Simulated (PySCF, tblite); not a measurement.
**C₇H₁₁BO₂: geometry, infrared bands and NMR shifts**

Aim: predict the infrared bands and NMR shifts of C₇H₁₁BO₂ (`[BH3-][O+]1C[C@@H]2C=CC[C@H]1C2=O`).

Computed with tblite 0.8.0 and PySCF 2.14.0, with density-fitted response routines of our own, on a single molecule in the gas phase. Atoms are numbered from 0 throughout.

## 1. Starting geometry

21 atoms, charge 0, multiplicity 1; geometry from: force field or distance geometry start.

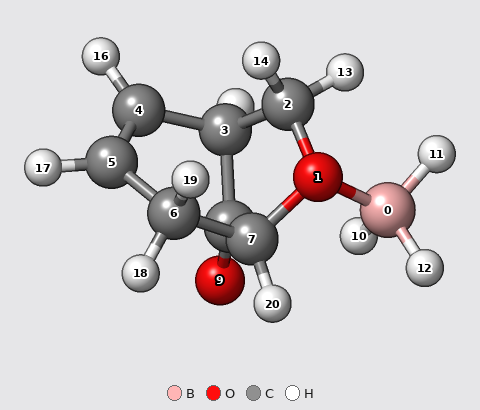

The starting geometry (boron pink, oxygen red, carbon grey, hydrogen white), atoms numbered.

## 2. Relaxing the molecule with GFN2-xTB

What the job is given:

```
{"job": {"kind": "relax", "xc": "GFN2-xTB", "basis": "xTB"}, "charge": 0, "multiplicity": 1}
B     -2.252700    -0.296200     0.283600
O     -1.121400    -0.191200    -0.645100
C     -0.602300     1.093000    -0.455800
C      0.338800     1.080800     0.691100
C      1.716800     1.083100     0.096700
C      2.113300    -0.067600    -0.489000
C      1.110700    -1.071100    -0.962800
C     -0.145400    -1.080400    -0.121000
C      0.180800    -0.359100     1.148300
O      0.280000    -0.810100     2.279600
H     -1.840300    -0.296500     1.398700
H     -2.975200     0.647000     0.165500
H     -2.873500    -1.304000     0.136600
H     -1.471600     1.767500    -0.258500
H     -0.132300     1.403200    -1.423000
H      0.182600     1.809900     1.487100
H      2.349100     1.968900     0.115500
H      3.179000    -0.268400    -0.606800
H      1.580300    -2.068900    -0.843200
H      0.892800    -0.931400    -2.032900
H     -0.518300    -2.091700     0.034700
```

Launch:

```sh
> OMP_NUM_THREADS=1 python probes_run.py task.json out
```

This one command runs all jobs of the session in turn.

What it wrote:

```text
step      E/eV     max force
  0    -813.38473    3.444
  1    -813.67989    4.296
  2    -813.87323    1.252
  3    -813.98843    0.902
  4    -814.12097    0.688
  5    -814.19009    0.610
  6    -814.25870    0.704
  7    -814.31839    0.470
  8    -814.36360    0.444
  9    -814.39588    0.333
 10    -814.41610    0.325
 11    -814.43245    0.351
 12    -814.44958    0.328
 13    -814.46576    0.323
 14    -814.47879    0.353
 15    -814.48937    0.271
 16    -814.49760    0.190
 17    -814.50303    0.154
 18    -814.50640    0.146
 19    -814.50884    0.116
 20    -814.51110    0.126
 21    -814.51346    0.113
 22    -814.51591    0.115
 23    -814.51830    0.145
 24    -814.52060    0.147
 25    -814.52299    0.131
 26    -814.52592    0.136
 27    -814.52977    0.150
 28    -814.53435    0.139
 29    -814.53869    0.146
 30    -814.54211    0.135
 31    -814.54513    0.137
 32    -814.54848    0.174
 33    -814.55186    0.146
 34    -814.55452    0.094
 35    -814.55633    0.094
 36    -814.55791    0.089
 37    -814.55974    0.098
 38    -814.56177    0.097
 39    -814.56372    0.115
 40    -814.56559    0.109
 41    -814.56777    0.108
 42    -814.57036    0.108
 43    -814.57287    0.098
 44    -814.57486    0.118
 45    -814.57653    0.114
 46    -814.57824    0.092
 47    -814.57993    0.090
 48    -814.58118    0.105
 49    -814.58183    0.093
 50    -814.58262    0.073
 51    -814.58338    0.065
 52    -814.58455    0.061
 53    -814.58519    0.085
 54    -814.58597    0.089
 55    -814.58708    0.073
 56    -814.58896    0.083
 57    -814.59119    0.087
 58    -814.59311    0.087
 59    -814.59447    0.085
 60    -814.59572    0.076
 61    -814.59679    0.096
 62    -814.59796    0.150
 63    -814.59948    0.110
 64    -814.60202    0.106
 65    -814.60356    0.099
 66    -814.60642    0.156
 67    -814.60885    0.155
 68    -814.61156    0.112
 69    -814.61451    0.090
 70    -814.61660    0.116
 71    -814.61884    0.097
 72    -814.62108    0.115
 73    -814.62270    0.108
 74    -814.62451    0.118
 75    -814.62701    0.112
 76    -814.62851    0.101
 77    -814.62989    0.066
 78    -814.63075    0.062
 79    -814.63146    0.054
 80    -814.63232    0.051
 81    -814.63308    0.044
 82    -814.63361    0.061
 83    -814.63409    0.045
 84    -814.63462    0.042
 85    -814.63517    0.047
 86    -814.63561    0.050
 87    -814.63602    0.045
 88    -814.63658    0.043
 89    -814.63715    0.043
 90    -814.63759    0.041
 91    -814.63791    0.048
 92    -814.63824    0.049
 93    -814.63863    0.043
 94    -814.63899    0.040
 95    -814.63923    0.036
 96    -814.63939    0.029
 97    -814.63953    0.026
 98    -814.63967    0.024
 99    -814.63982    0.035
100    -814.63997    0.041
101    -814.64013    0.038
102    -814.64027    0.023
103    -814.64036    0.020
104    -814.64043    0.022
105    -814.64052    0.025
106    -814.64062    0.029
107    -814.64071    0.020
108    -814.64074    0.011
109    -814.64076    0.010
```

Step by step: (not every step is listed)

```csv
step,energy from step 0 (eV),largest force (eV/Å)
0,0.0000,3.4437
1,-0.2952,4.2963
2,-0.4885,1.2522
3,-0.6037,0.9025
4,-0.7362,0.6879
5,-0.8054,0.6098
6,-0.8740,0.7036
7,-0.9337,0.4703
8,-0.9789,0.4444
17,-1.1183,0.1537
26,-1.1412,0.1355
35,-1.1716,0.0940
44,-1.1901,0.1178
53,-1.2005,0.0851
62,-1.2132,0.1497
71,-1.2341,0.0973
80,-1.2476,0.0509
89,-1.2524,0.0430
98,-1.2549,0.0240
104,-1.2557,0.0222
105,-1.2558,0.0246
106,-1.2559,0.0289
107,-1.2560,0.0196
108,-1.2560,0.0112
109,-1.2560,0.0096
```

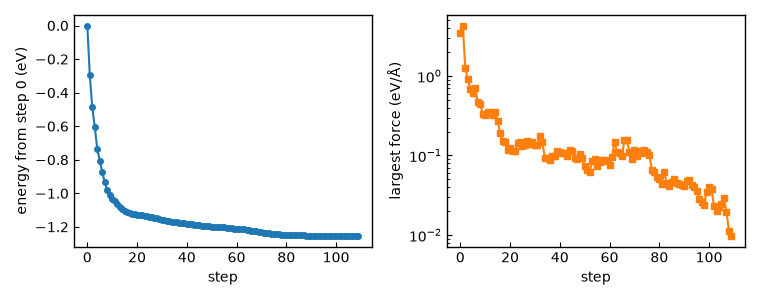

Energy and largest force along the relaxation.

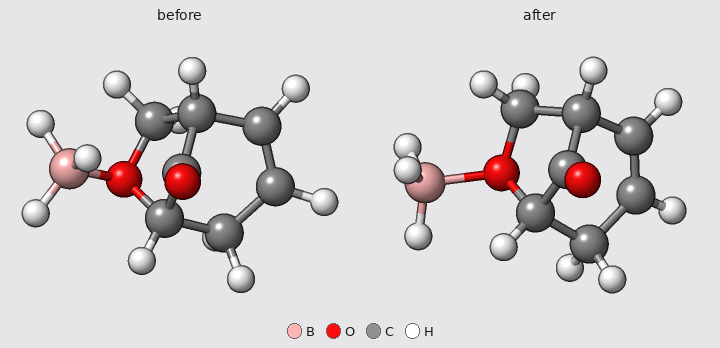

Before and after, at one scale.

Close pairs (by a distance rule), those that changed most:

```csv
bond,before (Å),after (Å),change (Å)
B0–O1,1.467,1.642,+0.174
C2–C3,1.484,1.526,+0.042
O1–C2,1.398,1.433,+0.035
C6–C7,1.512,1.540,+0.028
C8–O9,1.222,1.195,-0.027
C2–H14,1.119,1.093,-0.026
C4–C5,1.351,1.325,-0.026
C2–H13,1.118,1.095,-0.022
```

The end geometry stands in the next job.

## 3. Infrared spectrum with GFN2-xTB

What the job is given:

```
{"job": {"kind": "ir", "xc": "GFN2-xTB", "basis": "xTB"}, "charge": 0, "multiplicity": 1}
B     -2.528953    -0.393801    -0.368782
O     -0.931167    -0.016748    -0.372688
C     -0.658518     1.292086     0.142683
C      0.685405     1.159578     0.853266
C      1.796754     1.018741    -0.166318
C      1.942880    -0.093886    -0.870114
C      1.077765    -1.304950    -0.682497
C     -0.083241    -0.968467     0.272478
C      0.559983    -0.232933     1.429493
O      0.956807    -0.669600     2.468171
H     -2.864436    -0.429125     0.775479
H     -3.015043     0.493686    -0.986968
H     -2.575316    -1.443209    -0.919387
H     -1.451718     1.587533     0.837926
H     -0.640055     1.984599    -0.702479
H      0.881738     1.943877     1.580420
H      2.441956     1.870796    -0.311673
H      2.715667    -0.173743    -1.620161
H      1.670742    -2.124731    -0.267328
H      0.673151    -1.635204    -1.642991
H     -0.663320    -1.847555     0.550999
```

What it wrote:

```text
mode    cm-1     km/mol
  1      63.7     11.98
  2     130.5      2.30
  3     180.8      1.77
  4     197.3      0.66
  5     250.9      7.75
  6     261.8      6.96
  7     312.9      2.53
  8     410.4      6.09
  9     458.6      4.49
 10     469.2     26.97
 11     489.2      6.25
 12     559.6      1.83
 13     674.7     20.27
 14     724.0     22.65
 15     763.7     17.87
 16     783.9      6.81
 17     864.4      9.51
 18     877.3     39.28
 19     900.4     13.76
 20     904.3     22.96
 21     913.8     16.28
 22     935.5     11.09
 23     949.6     11.87
 24     984.2     13.94
 25    1009.7      7.48
 26    1028.7     13.67
 27    1058.6     27.99
 28    1076.6     15.37
 29    1100.2     31.34
 30    1130.5    102.50
 31    1137.1    123.47
 32    1154.5     15.43
 33    1160.1      2.47
 34    1198.3      6.90
 35    1210.2      7.84
 36    1235.3      6.75
 37    1242.1     38.59
 38    1248.1     30.95
 39    1251.6     12.31
 40    1289.4      4.65
 41    1306.4      2.67
 42    1324.9      4.49
 43    1440.1      8.21
 44    1470.9      1.82
 45    1706.3      8.98
 46    1844.2    452.31
 47    2437.7    230.50
 48    2506.0    213.75
 49    2510.2    175.89
 50    2934.3     15.37
 51    2956.5     11.25
 52    2972.8     12.25
 53    2974.7     17.15
 54    3002.2      7.31
 55    3028.7     11.69
 56    3084.1      6.76
 57    3100.1     32.36
```

Which atoms move in the most intense modes:

```csv
cm⁻¹,km/mol,atoms
877,39.3,"H10 14 %, H11 14 %, C7 10 %"
1130,102.5,"H20 22 %, H11 12 %, H10 11 %"
1137,123.5,"H10 22 %, H12 17 %, H11 16 %, H20 12 %"
1242,38.6,"H10 54 %, H11 21 %, H12 15 %"
1844,452.3,"C8 63 %, O9 36 %"
2438,230.5,H10 92 %
2506,213.8,H12 86 %
2510,175.9,H11 87 %
```

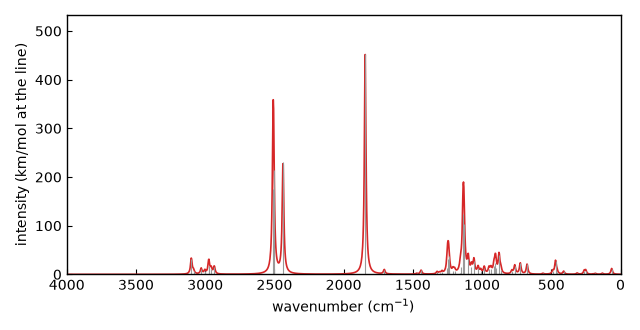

The infrared spectrum from these modes, unscaled. Lines are broadened to a width of 14 cm⁻¹ (Lorentzian).

## 4. NMR shieldings: PBE0/pcSseg-1

Settings changed since step 3:

```diff
@@ -1,2 +1,2 @@
-{"job": {"kind": "ir", "xc": "GFN2-xTB", "basis": "xTB"}, "charge": 0, "multiplicity": 1}
+{"job": {"kind": "nmr", "xc": "PBE0", "basis": "pcSseg-1"}, "charge": 0, "multiplicity": 1}
 B     -2.528953    -0.393801    -0.368782
```

Level: GIAO PBE0/pcSseg-1 NMR shielding, non-relativistic, gas phase.

What it wrote:

```text
coarse grid: 17680 points
cycle   1  E = -447.7868939937  dE =  1.773e+00  |g| = 8.531e-01  |ddm| = 4.138e+00
cycle   2  E = -447.3742455559  dE =  4.126e-01  |g| = 1.715e+00  |ddm| = 2.417e+00
cycle   3  E = -447.9323048389  dE = -5.581e-01  |g| = 1.848e-01  |ddm| = 1.815e+00
cycle   4  E = -447.9393567968  dE = -7.052e-03  |g| = 8.047e-02  |ddm| = 2.323e-01
cycle   5  E = -447.9405794981  dE = -1.223e-03  |g| = 2.609e-02  |ddm| = 8.310e-02
cycle   6  E = -447.9407019230  dE = -1.224e-04  |g| = 6.310e-03  |ddm| = 1.874e-02
cycle   7  E = -447.9407090946  dE = -7.172e-06  |g| = 1.821e-03  |ddm| = 6.350e-03
final grid: 171176 points
cycle   8  E = -448.0227131412  dE = -2.973e-05  |g| = 1.865e-02  |ddm| = 4.157e-02
cycle   9  E = -448.0225663009  dE =  1.468e-04  |g| = 3.400e-02  |ddm| = 3.787e-02
cycle  10  E = -448.0227763982  dE = -2.101e-04  |g| = 3.897e-03  |ddm| = 2.650e-02
cycle  11  E = -448.0227791964  dE = -2.798e-06  |g| = 5.779e-04  |ddm| = 2.898e-03
cycle  12  E = -448.0227792583  dE = -6.191e-08  |g| = 1.860e-04  |ddm| = 6.431e-04
cycle  13  E = -448.0227792658  dE = -7.484e-09  |g| = 4.659e-05  |ddm| = 2.233e-04
cycle  14  E = -448.0227792662  dE = -4.800e-10  |g| = 1.117e-05  |ddm| = 5.723e-05
converged SCF energy = -448.0227792662

GIAO shielding tensors (ppm)
atom      isotropic    diamagn.    paramagn.     s11        s22        s33       span
  0 B      100.567     188.204     -87.636     71.667     77.825    152.210     80.543
  1 O      295.882     400.072    -104.190    223.541    317.765    346.340    122.800
  2 C      100.547     244.057    -143.511     57.846     90.576    153.218     95.372
  3 C      136.626     257.366    -120.740    118.865    134.828    156.187     37.322
  4 C       46.446     254.835    -208.390    -57.875     59.488    137.725    195.600
  5 C       50.466     254.047    -203.581    -65.755     53.521    163.631    229.386
  6 C      139.283     246.813    -107.531    124.462    135.473    157.912     33.450
  7 C      101.052     249.151    -148.099     81.599     91.922    129.635     48.036
  8 C      -23.759     250.869    -274.628   -102.800    -48.433     79.956    182.756
  9 O     -290.034     396.735    -686.770   -876.416   -360.767    367.079   1243.495
 10 H       28.700      30.512      -1.813     24.837     26.367     34.895     10.059
 11 H       28.606      29.979      -1.373     25.307     25.984     34.528      9.221
 12 H       28.569      30.293      -1.724     25.374     25.683     34.652      9.278
 13 H       27.417      30.311      -2.894     22.663     27.747     31.841      9.178
 14 H       26.967      29.741      -2.774     23.432     25.614     31.854      8.422
 15 H       29.031      32.437      -3.405     25.715     26.972     34.407      8.692
 16 H       25.400      30.424      -5.023     23.262     26.066     26.874      3.612
 17 H       25.803      28.806      -3.003     23.812     26.245     27.352      3.540
 18 H       28.760      28.838      -0.078     24.982     26.749     34.549      9.567
 19 H       28.433      29.369      -0.937     24.677     27.257     33.364      8.687
 20 H       27.550      31.063      -3.513     23.531     28.130     30.990      7.459
```

Wall time 46 s (1 thread of Arm Neoverse V1, shared host); peak memory 1 GiB.

The references, computed at this level on geometries of the same kind, shield at (ppm): ¹H TMS 31.72, ¹³C TMS 186.9, ¹⁷O H2O 336.1, ¹¹B BF3·OEt2 100.1. Their shielding less the atom's gives the shift. The references are single molecules in the gas phase, so shifts against H2O, NH3, PH3, H3PO4 or CFCl3 are not on the usual liquid scales and can be off by tens of ppm. Atoms listed in one row are averaged.

```csv
atoms,environment,σ (ppm),δ (ppm),δ scaled to CDCl3
C8,ketone carbonyl carbon,-23.8,210.7,203.7
C4,alkene CH,46.4,140.5,135.2
C5,alkene CH,50.5,136.5,131.3
C2,sp3 CH2 bonded to O,100.5,86.4,82.4
C7,"sp3 CH bonded to O, α to a carbonyl",101.1,85.9,81.9
C3,sp3 CH α to a carbonyl,136.6,50.3,47.2
C6,allylic sp3 CH2,139.3,47.6,44.6
H16,hydrogen on an alkene CH,25.40,6.32,6.06
H17,hydrogen on an alkene CH,25.80,5.91,5.68
H14,hydrogen on an sp3 CH2 bonded to O,26.97,4.75,4.58
H13,hydrogen on an sp3 CH2 bonded to O,27.42,4.30,4.16
H20,"hydrogen on an sp3 CH bonded to O, α to a carbonyl",27.55,4.17,4.03
H19,hydrogen on an allylic sp3 CH2,28.43,3.28,3.20
"H10, H11, H12",hydrogen on a boron bonded to O,28.63,3.09,–
H18,hydrogen on an allylic sp3 CH2,28.76,2.96,2.89
H15,hydrogen on an sp3 CH α to a carbonyl,29.03,2.69,2.64
B0,"boron bonded to O, 3 H",100.6,-0.5,–
O9,ketone oxygen,-290.0,626.1,–
O1,donor oxygen of a Lewis adduct,295.9,40.2,–
```

The scaled column applies a straight-line fit of computed shieldings to shifts measured in CDCl3 (root-mean-square error 0.16 ppm for H, 1.9 ppm for C).

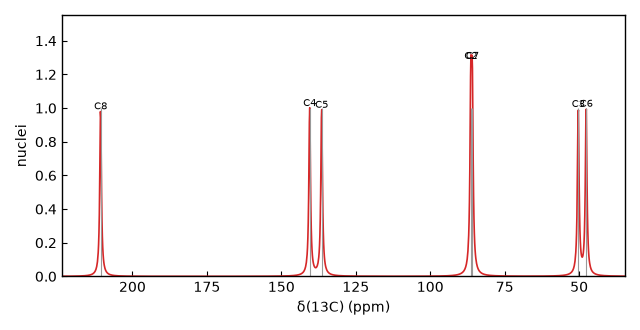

¹³C lines at the computed shifts, without couplings. Lines are broadened to a width of 0.65 ppm (Lorentzian).

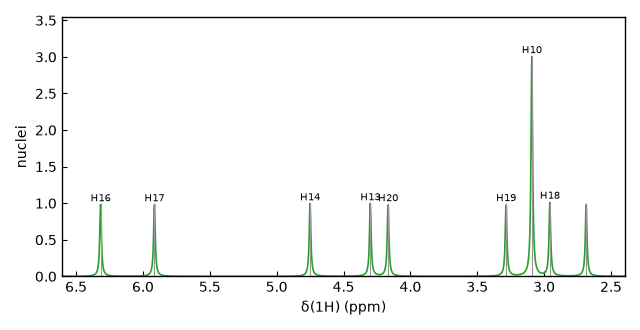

¹H lines at the computed shifts, without couplings. Lines are broadened to a width of 0.01 ppm (Lorentzian).

The run also stored atomic charges by several schemes (e):

```csv
atoms,Mulliken,IAO,Hirshfeld,ESP fit
B0,-0.02,-0.31,-0.06,0.03
O1,-0.53,-0.19,0.02,-0.09
C2,0.21,-0.06,0.03,-0.24
C3,-0.37,-0.19,-0.04,0.15
C4,-0.06,-0.16,-0.04,-0.41
C5,-0.16,-0.15,-0.04,-0.04
C6,-0.07,-0.27,-0.06,-0.14
C7,0.01,0.02,0.06,0.16
C8,0.34,0.39,0.17,0.42
O9,-0.31,-0.37,-0.22,-0.44
```

IAO charges:

B0 -0.31; O1 -0.19; C2 -0.06; C3 -0.19; C4 -0.16; C5 -0.15; C6 -0.27; C7 0.02; C8 0.39; O9 -0.37; H10 -0.03; H11 -0.01; H12 -0.02; H13 0.16; H14 0.17; H15 0.17; H16 0.16; H17 0.16; H18 0.16; H19 0.17; H20 0.19

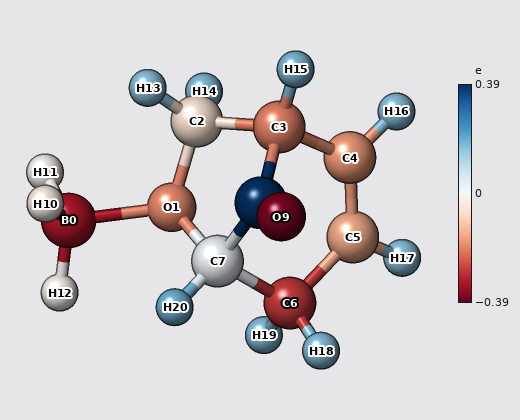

IAO charges, as colours on the atoms.

Mayer bond orders: B0–O1 0.43, O1–C2 0.79, C2–C3 0.98, C3–C4 0.97, C4–C5 1.90, C5–C6 1.02, C6–C7 1.00, C7–C8 0.93, C8–O9 2.08, C7–O1 0.76, C8–C3 0.93.

Ring of atoms O1, C2, C3, C7, C8: NICS(0) -1.8, NICS(1) -1.8, NICS(1)zz -5.6 ppm (means of both faces).

Ring of atoms C3, C4, C5, C6, C7, C8: NICS(0) -0.6, NICS(1) -2.3, NICS(1)zz 1.4 ppm (means of both faces).

## 5. Results

```
                                                              quantity                                                     value
                             strongest single infrared mode (GFN2-xTB)                                     1844 cm⁻¹, 452 km/mol
                                          zero-point energy (GFN2-xTB)                                            104.6 kcal/mol
                                ¹³C shifts against TMS (PBE0/pcSseg-1)           210.7, 140.5, 136.5, 86.4, 85.9, 50.3, 47.6 ppm
¹H shifts against TMS (PBE0/pcSseg-1, means over atoms taken as alike)  6.32, 5.91, 4.75, 4.30, 4.17, 3.28, 3.09, 2.96, 2.69 ppm
                           ¹¹B shifts against BF3·OEt2 (PBE0/pcSseg-1)                                                  -0.5 ppm
                                ¹⁷O shifts against H2O (PBE0/pcSseg-1)                                           626.1, 40.2 ppm
```

The optimisation took 109 steps and gained 1.256 eV; among the close pairs (by a distance rule), B0–O1 changed most, from 1.467 to 1.642 Å. No mode is imaginary among the 57: a minimum at this level. The strongest single mode, at 1844 cm⁻¹, moves mainly C8 and O9. GFN2-xTB is a fitted tight-binding method: band positions and strengths are rough. Its intensities can rank the bands wrongly. C8 (ketone carbonyl carbon) lies farthest downfield among carbon, at 210.7 ppm; low-lying n→π* states of the double bond to the heteroatom give a large paramagnetic term (-275 ppm). At PBE0/pcSseg-1: The largest span, 1243 ppm, is at O9, where the paramagnetic term is -687 ppm.
